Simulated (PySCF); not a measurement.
| atom | x (Å) | y (Å) | z (Å) |
| --- | --- | --- | --- |
| C | -3.0955 | 0.6764 | -0.3187 |
| C | -2.4214 | -0.3294 | 0.2252 |
| C | -1.3666 | -0.1623 | 1.2480 |
| Ga | 0.4971 | -0.0709 | 0.2884 |
| Br | 0.4770 | 0.4253 | -1.9846 |
| S | 2.5268 | -0.3926 | 1.2674 |
| C | 3.7126 | -0.2209 | -0.1222 |
| H | -3.8519 | 0.5134 | -1.0662 |
| H | -2.9206 | 1.6996 | -0.0231 |
| H | -2.6164 | -1.3466 | -0.0982 |
| H | -1.4776 | 0.7754 | 1.8021 |
| H | -1.3224 | -0.9960 | 1.9545 |
| H | 4.5120 | 0.4283 | 0.2222 |
| H | 3.2358 | 0.2138 | -1.0016 |
| H | 4.1066 | -1.2056 | -0.3576 |

Geometry: GFN2-xTB.

Level of theory: PySCF 2.14.0, PBE0/def2-SVPD, SCF density, gas phase.

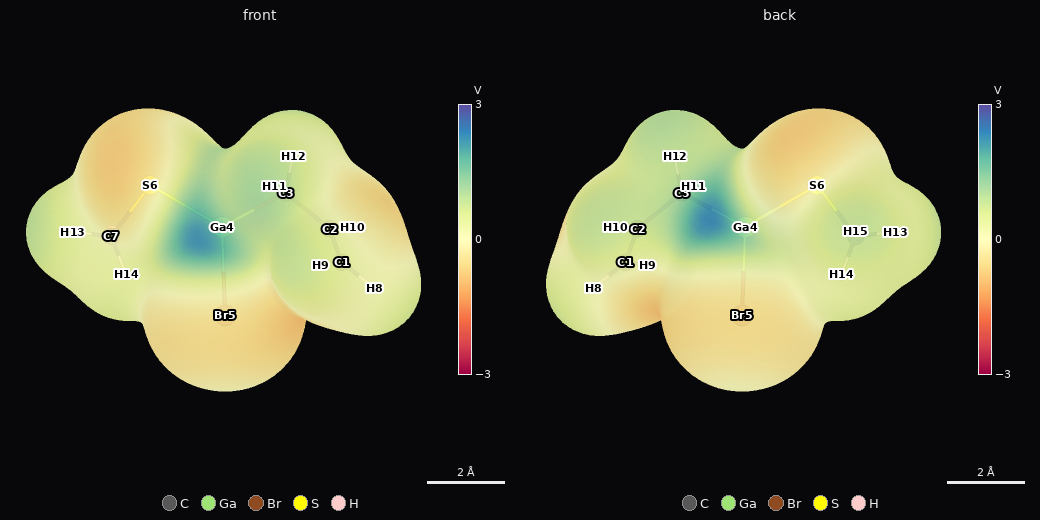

C4H8BrGaS. The molecular electrostatic potential painted on the density surface at 0.002 e/bohr³, seen from the front and from behind; the colour scale runs from red (negative) to blue (positive).

Which sites attract a positive test charge, and which a negative one?

A positive charge is drawn to the negative regions and a negative charge to the positive ones. The most negative region (about −0.9 V) lies over C1, C2 and Br5, the most positive (about +2.3 V) over Ga4.

What dipole moment does the calculation give?

Its dipole moment is 0.74 D.

The TDDFT PBE0/def2-SVPD run behind this (15 atoms in its input) needed 2.2 min on one thread of Arm Neoverse N1, with a peak memory of 1 GiB. The host was shared with other jobs, which can slow a run.
